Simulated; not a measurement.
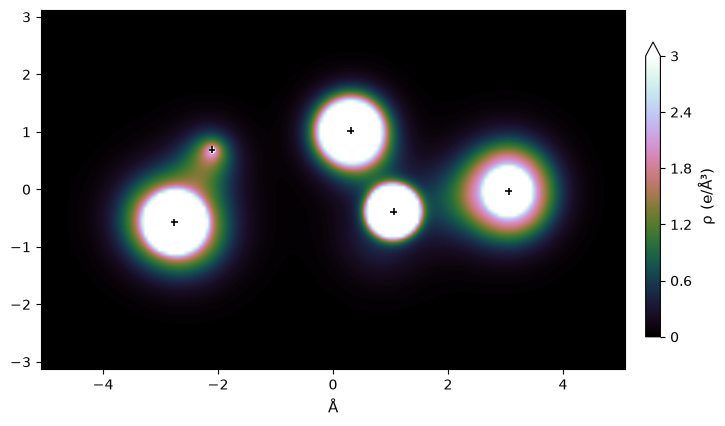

The total electron density on a plane through atoms (crosses mark nuclei in the plane).

The calculation used RKS PBE0-D4/def2-TZVPP.

Candidates:
A. ClF3H2Si
B. ClFH2Si···HBr
C. CH5FSi···H2S

### Which system is this?

Candidate B: ClFH2Si···HBr on the plane of atoms Cl5, Si1 and F7, which holds Si, Br, Cl, H and F. F7···H6 (2.43 Å): the density falls to about 0.06 e/Å³ on the way; a weak contact between the two molecules. Si–F (1.60 Å): ρ at the midpoint is about 1.2 e/Å³.

Cost: 3 timed runs behind this (PBE0-D4/def2-TZVPP; inputs of 7 to 11 atoms) took 2 to 4.1 s of wall time each, on 4 threads of various Arm Neoverse processors. The hosts were shared, and the program was a development build.
